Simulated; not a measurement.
# Run report: InN₂H₅ (charge −1), single-point calculation

The run: single-point calculation of InN₂H₅, charge −1, multiplicity 2. Method and program: PBE/def2-TZVP, UKS, core potentials def2-TZVP.

The geometry was optimised with B3LYP/def2-SVP.

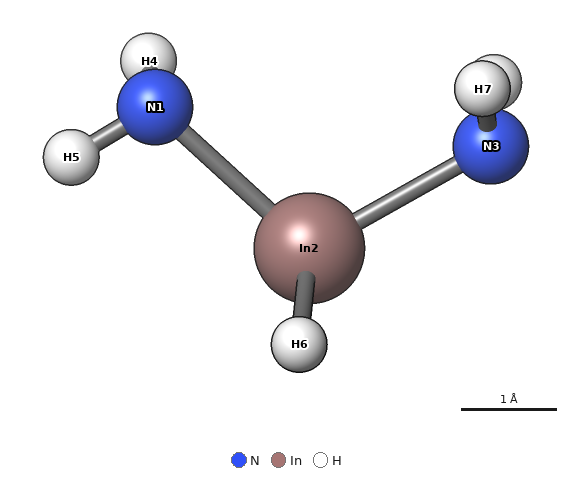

The input geometry (ball-and-stick view, seen at a tilt; atoms are numbered from 1 in the order of the input). Sticks mark near contacts. Bond lengths as drawn: H–In 1.83 Å, H–N 1.03 Å and In–N 2.20 to 2.21 Å.

### Input
```yaml
crystal:
  periodic: [false, false, false]
  atoms:
    - {symbol: N, position_ang: [-0.735838, 0.836515, -1.243730]}
    - {symbol: In, position_ang: [-0.331211, 0.372733, 0.877028]}
    - {symbol: N, position_ang: [0.925495, -1.427542, 0.944113]}
    - {symbol: H, position_ang: [-1.451831, 0.177421, -1.574368]}
    - {symbol: H, position_ang: [-1.230909, 1.737879, -1.259613]}
    - {symbol: H, position_ang: [0.732780, 1.735804, 1.484512]}
    - {symbol: H, position_ang: [1.692864, -1.248745, 0.281995]}
    - {symbol: H, position_ang: [0.398749, -2.184066, 0.490063]}
basis:
  gaussian: {orbitals: def2-TZVP}
total_charge: -1
magnetization: {spin_polarized: true, initial_magnetization: 1}
hamiltonian: {xc: pbe}
```

Machine: 1 thread of Arm Neoverse V2, 24 GiB of memory available, shared host.

Command:
```bash
dft run job.yaml --threads 1 --pin off --max-ram 3480MiB --events-out events.jsonl --progress --plain --runs-dir runs
```

### What the program printed
```
Functional definition: PBE
  name "PBE"
  parameter kappa = 0.804
  parameter beta = 0.06672455060314922
  exchange = pbe_x(kappa = kappa, mu = beta*pi^2/3)
  correlation = pbe_c(beta = beta)
918 factors; their error is unknown
mean field evaluation 1: about -8224.1819 eV, gradient 4.7e1 eV
mean field evaluation 2: about -8146.7249 eV, gradient 1.2e2 eV
mean field evaluation 4: about -8232.8986 eV, gradient 8.6e0 eV
mean field evaluation 8: about -8233.2610 eV, gradient 9.1e-2 eV
mean field evaluation 16: about -8233.2450 eV, gradient 3.3e-4 eV
mean field -8233.24501814 eV, -302.5661737229 hartree, gradient 8.1e-5 eV, S^2 0.751642; 0 other end points of the search recorded, 0 dependent functions left out
reference -8233.24508206 eV, -302.5661760718 hartree; 21, 20 occupied and 121, 122 virtual orbitals, 918 factors
Total energy: -8233.24508206 eV, -302.5661760718 hartree
```

### Summary

```json
{"quantity": "outcome", "value": "converged"}
{"quantity": "total energy", "value": "−302.566176 hartree"}
{"quantity": "basis functions", "value": "142"}
{"quantity": "⟨S²⟩", "value": "0.752"}
{"quantity": "SCF solution under orbital rotations", "value": "stable"}
{"quantity": "wall time", "value": "4.2 s"}
{"quantity": "peak memory", "value": "0.17 GiB"}
```
